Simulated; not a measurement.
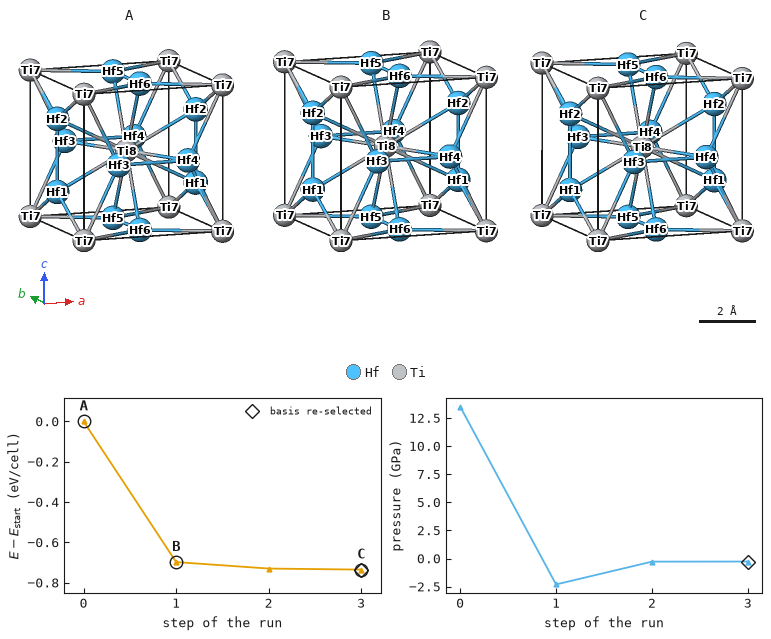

Frames of a relaxation of solid Hf$_{3}$Ti (built on the A15_223 type) (coarse preliminary run), marked on the history of the run. The picture is a ball-and-stick view of the cell of the calculation, seen slightly off an axis.

Case: A15 type (Pm-3n, No. 223).

These are results of an electronic-structure code, DFT PBE, scalar-relativistic, plane waves, PAW, not measurements.

The input:
```yaml
crystal:
  lattice:
    - [5.3341470347, 0.0, 0.0]
    - [0.0, 5.3341470347, 0.0]
    - [0.0, 0.0, 5.3341470347]
  atoms:
    - { symbol: Hf, position: [0.0, 0.5, 0.25] }
    - { symbol: Hf, position: [0.0, 0.5, 0.75] }
    - { symbol: Hf, position: [0.25, 0.0, 0.5] }
    - { symbol: Hf, position: [0.75, 0.0, 0.5] }
    - { symbol: Hf, position: [0.5, 0.75, 0.0] }
    - { symbol: Hf, position: [0.5, 0.25, 0.0] }
    - { symbol: Ti, position: [0.0, 0.0, 0.0] }
    - { symbol: Ti, position: [0.5, 0.5, 0.5] }
basis:
  ecutwfc: 420
kpoints:
  mp_grid: { grid: [4, 4, 4] }
hamiltonian:
  xc: pbe
scf:
  occupations: { method: gaussian, width: 0.1 }
  lower_state_search: "off"
output:
  forces: true
  stress: true
  eigenvalues: true
relax:
  adjacent_minimum: "off"
  f_tol: 0.04
  max_steps: 70
  cell: { stress_tol: 0.4 }
```

Command:
```bash
dft run input.yaml --threads 1 --pin off --max-ram 2560MiB --backend cpu --events-out ev --progress --plain --runs-dir out
```

Describe the path.

After 2 accepted moves (3 points after the start) the energy has fallen by 0.735 eV per cell of the calculation. All forces vanish by symmetry, so only the cell relaxes. The pressure goes from 13.51 to −0.27 GPa. At 1 point the geometry stayed and the basis and grid were re-selected for the new cell (energy shift of 5.3 meV per cell of the calculation at most each time). No atom moves by more than 0.005 Å relative to the cell. The drawn cell changes as follows: a = b = c 5.334 → 5.553 Å (+4.1 %); the volume changes by +12.8 %. Among the contacts that change: Hf1–Hf3 3.266 → 3.401 Å, Hf1–Ti7 2.982 → 3.104 Å, Hf1–Hf2 2.667 → 2.777 Å. The space group stays Pm-3n (No. 223). From step 0 to 1: volume +15.3 %, energy −0.698 eV per cell of the calculation. From step 1 to 3: volume −2.2 %, energy −37.5 meV per cell of the calculation.

Cost: the PBE cell relaxation behind this (8 atoms in its input) took 58 s (wall time) on one thread of Intel Xeon Platinum 8259CL (Skylake/Cascade Lake), with a peak memory of 0.59 GiB. The host was shared, so the time is rough. The program was a development build.
